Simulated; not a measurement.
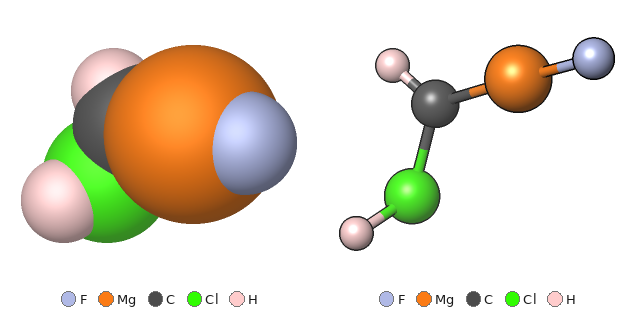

The same structure drawn twice, from different directions.

Computed geometry: PBE0-D4/def2-TZVP optimisation. No frequency run is at hand to confirm it as a minimum.

Description:

The molecule is CH₂ClFMg. The point group is C1. Coordination: 1 Mg linear; 1 C trigonal planar; 1 Cl bent.

More results for the same structure follow; atom numbers are the same in all pictures, views and colours differ.

### Electronic properties

No frequency run is at hand to confirm it as a minimum. Level of theory: RKS PBE0-D4/def2-TZVPP.

What does the calculation give?

- HOMO energy (Kohn–Sham orbital): −5.45 eV
- LUMO energy (Kohn–Sham orbital): −0.98 eV
- HOMO–LUMO gap: 4.47 eV

### Dipole moment

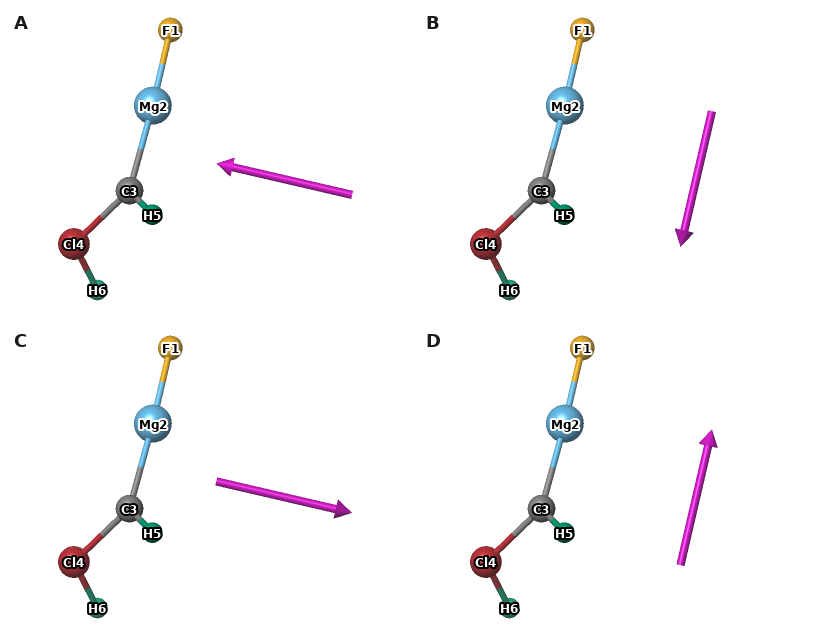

The same molecule four times, each with an arrow. No frequency run is at hand to confirm it as a minimum. Level of theory: RKS PBE0-D4/def2-TZVP.

**Which arrow points along the dipole moment, from the negative to the positive end?**

B. The dipole moment is 3.45 D; it points from the side of F1 to the side of H6 (the outermost atoms at the two ends).

### Charges

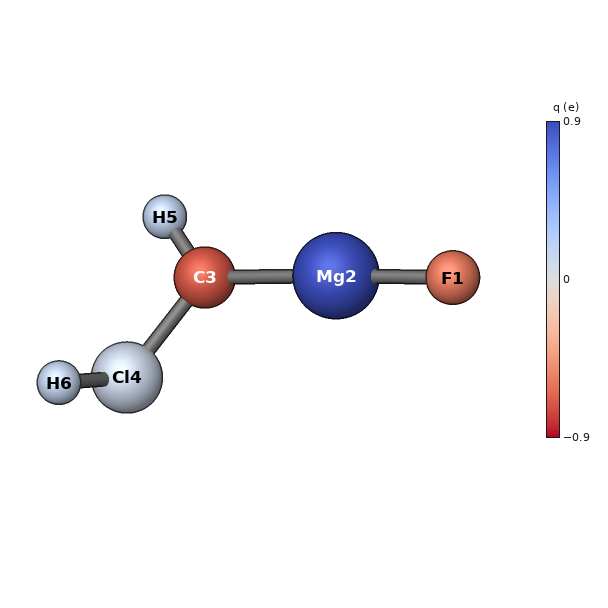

Atoms are coloured by their Mulliken charges. No frequency run is at hand to confirm it as a minimum. Method: RKS PBE0-D4/def2-TZVP.

**Which atom carries the highest charge (most positive or least negative)?**

Mg2 (0.88 e).

**And the lowest?**

C3 (−0.69 e).

List the Mulliken charges.

| atom | value (e) |
| --- | --- |
| F1 | −0.57 |
| Mg2 | 0.88 |
| C3 | −0.69 |
| Cl4 | 0.10 |
| H5 | 0.15 |
| H6 | 0.14 |

Mulliken values depend strongly on the basis set and can even reverse the polarity of a bond.

Wall-clock times with 6 atoms in the input: PBE0-D4/def2-TZVPP, 2.1 s; PBE0-D4/def2-TZVP, 30 s. They ran on 2 threads of Arm Neoverse V2. Launch command: `dft run in.yaml --threads 2 --pin off --events-out ev --progress --plain --max-ram 4352MiB`. The times give a sense of scale, and aren't a controlled comparison. The hosts were shared, and the program was a development build.
